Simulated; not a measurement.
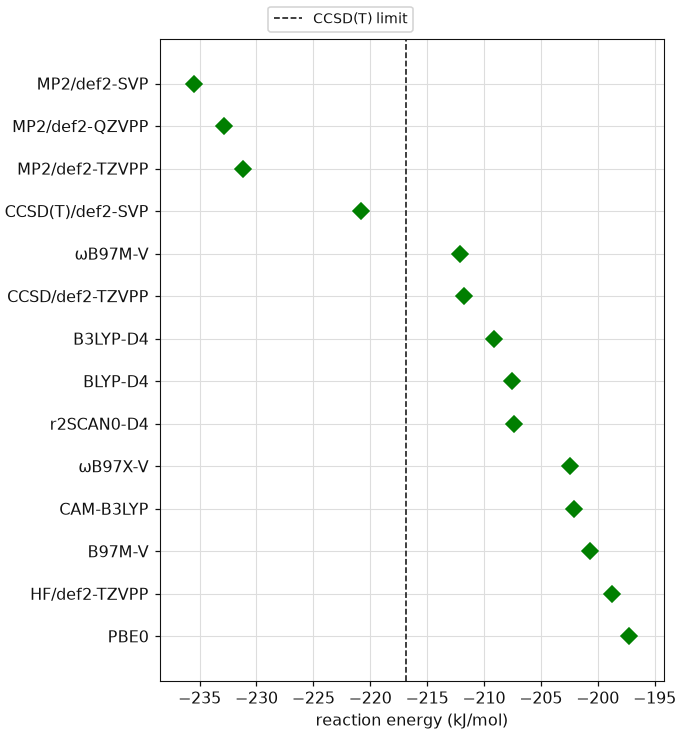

Electronic reaction energy of BSiH₄Cl (B[SiH2]Cl) + CH₄FNS (NC(F)S) → CH₆ClNSSi (NC(S)[SiH2]Cl) + BH₂F (BF) (SMILES in brackets) at several levels (functionals in def2-TZVPP unless a basis is named), isolated molecules at PBE0-D4 triple-zeta geometries, minima by their frequencies, no zero-point or thermal terms. The line is frozen-core CCSD(T) at the basis limit (MP2 extrapolated from triple and quadruple zeta, plus CCSD(T) less MP2 in a smaller set). No dispersion term is added to CAM-B3LYP and PBE0. The distance of MP2/def2-SVP, MP2/def2-QZVPP, MP2/def2-TZVPP, CCSD(T)/def2-SVP and CCSD/def2-TZVPP to the limit includes basis error.

> Which level comes closest to the line (CCSD(T) limit), and which misses most?

Closest CCSD(T)/def2-SVP (−220.8 kJ/mol), against −216.9 kJ/mol; farthest PBE0 (−197.2 kJ/mol).

> Give the values.

```tsv
level	kJ/mol	less CCSD(T) limit
MP2/def2-SVP	−235.4	−18.6
MP2/def2-QZVPP	−232.8	−16.0
MP2/def2-TZVPP	−231.2	−14.3
CCSD(T)/def2-SVP	−220.8	−3.9
ωB97M-V	−212.1	4.7
CCSD/def2-TZVPP	−211.7	5.1
B3LYP-D4	−209.1	7.8
BLYP-D4	−207.5	9.4
r2SCAN0-D4	−207.4	9.5
ωB97X-V	−202.4	14.5
CAM-B3LYP	−202.1	14.8
B97M-V	−200.7	16.2
HF/def2-TZVPP	−198.7	18.1
PBE0	−197.2	19.6
CCSD(T) limit	−216.9	0.0
```

Note: one conformer of each flexible molecule.
